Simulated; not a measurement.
```xyz
9

O    -1.0371    0.5131   -1.1933
C    -0.3777    0.5844    0.0367
N     1.0585    0.2712    0.0596
Si    0.1713   -1.0252    0.7555
H    -0.9418    1.3603   -1.6394
H    -0.6383    1.4748    0.6101
H     1.5785    0.3250   -0.8036
H    -0.1506   -2.2386   -0.0280
H     0.4258   -1.3114    2.1852
```

Geometry: PBE0-D4/def2-TZVP.

Level of theory: RKS PBE0-D4/def2-TZVPP.

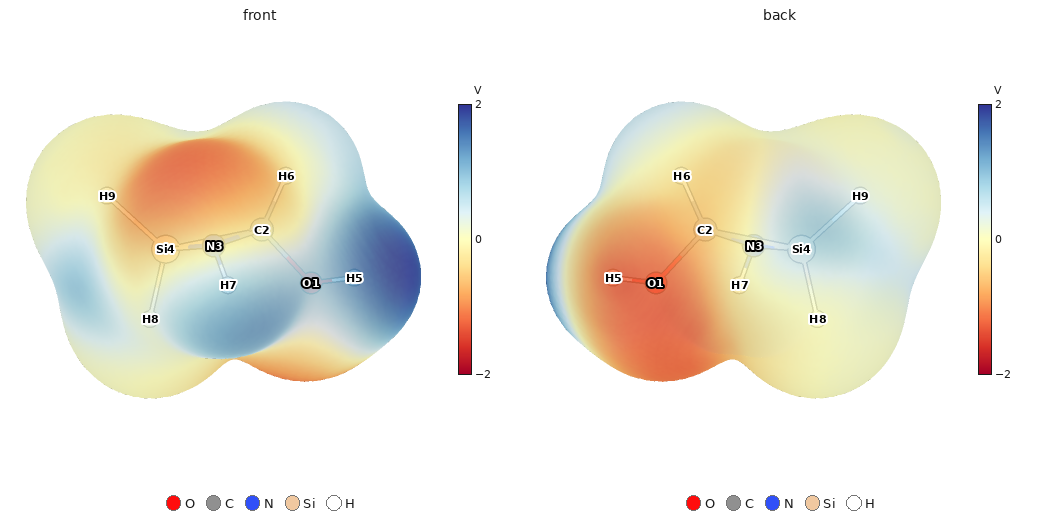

CH5NOSi (SMILES OC1N[SiH2]1). The molecular electrostatic potential painted on the density surface at 0.001 e/bohr³, seen from the front and from behind; red is negative and blue positive.

> Describe the electrostatic potential map.

The most negative region (about −1.3 V) lies over O1, the most positive (about +1.9 V) over H5. O1 is a likely acceptor of a hydrogen bond.

Run time: the PBE0-D4/def2-TZVPP single point behind this (9 atoms in its input) took 3.4 s (wall time) on 2 threads of Arm Neoverse V1. The host was shared, so the time is rough. The program was a development build.
